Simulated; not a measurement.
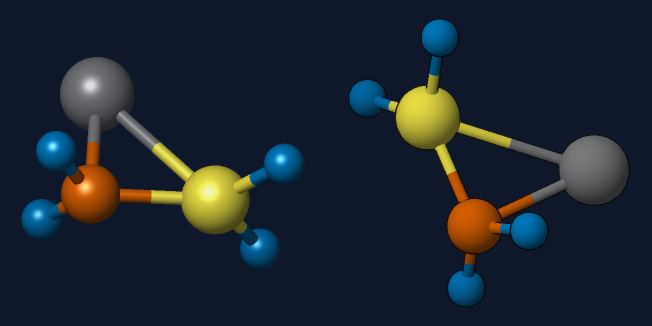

The same structure drawn twice, from different directions. Colours: lithium grey, boron orange, silicon yellow, hydrogen blue.

The computed structure is the end point of a PBE0-D4/def2-TZVP optimisation. No frequency run is at hand to confirm it as a minimum.

Description:

It has 7 atoms: 1 boron, 4 hydrogen, 1 lithium and 1 silicon (BH4LiSi). The point group is C1.

More results for the same structure follow; atom numbers are the same in all pictures, views and colours differ.

Electronic properties

No frequency run is at hand to confirm it as a minimum. Level of theory: RKS PBE0-D4/def2-TZVPP.

What does the calculation give?

- HOMO energy (Kohn–Sham orbital): −5.34 eV
- LUMO energy (Kohn–Sham orbital): −1.38 eV
- HOMO–LUMO gap: 3.96 eV
- dispersion correction: −8.9 kJ/mol

Dipole moment

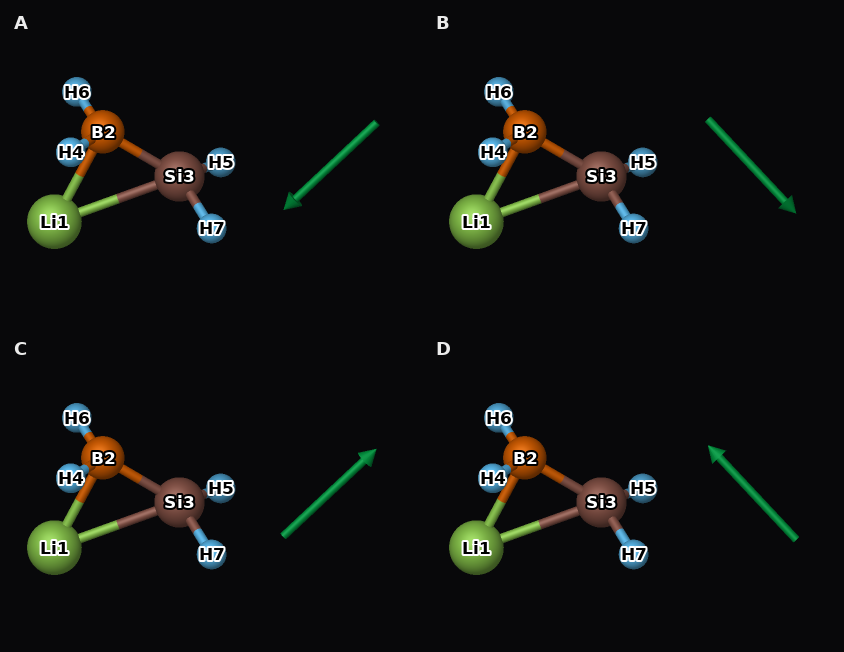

The same molecule four times, each with an arrow. No frequency run is at hand to confirm it as a minimum. Properties computed with RKS PBE0-D4/def2-TZVP.

> Which arrow points along the dipole moment, from the negative to the positive end?

A. The dipole moment is 6.05 D; it points from the side of H5 to the side of Li1 (the outermost atoms at the two ends).

Charges

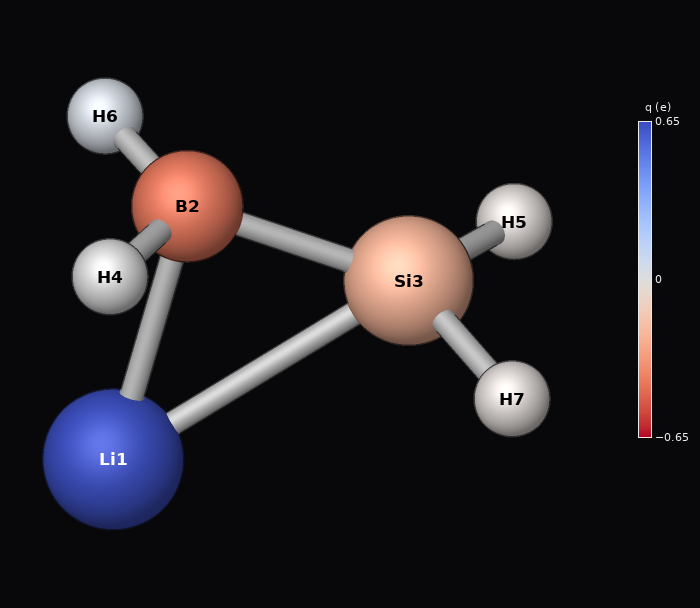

Atoms are coloured by their Mulliken charges. No frequency run is at hand to confirm it as a minimum. Method: RKS PBE0-D4/def2-TZVP.

Give the Mulliken charges atom by atom.

```tsv
atom	value (e)
Li1	0.63
B2	−0.42
Si3	−0.22
H4	0.00
H5	−0.02
H6	0.04
H7	−0.02
```

Mulliken values depend strongly on the basis set and can even reverse the polarity of a bond.

Wall time of the runs with 7 atoms in the input: PBE0-D4/def2-TZVPP, 1.8 s; PBE0-D4/def2-TZVP, 29 s. They ran on 2 threads of Arm Neoverse V1. Launch command: `dft run in.yaml --threads 2 --pin off --events-out ev --progress --plain --max-ram 4352MiB`. This isn't a like-for-like benchmark. The hosts were shared, and the program was a development build.
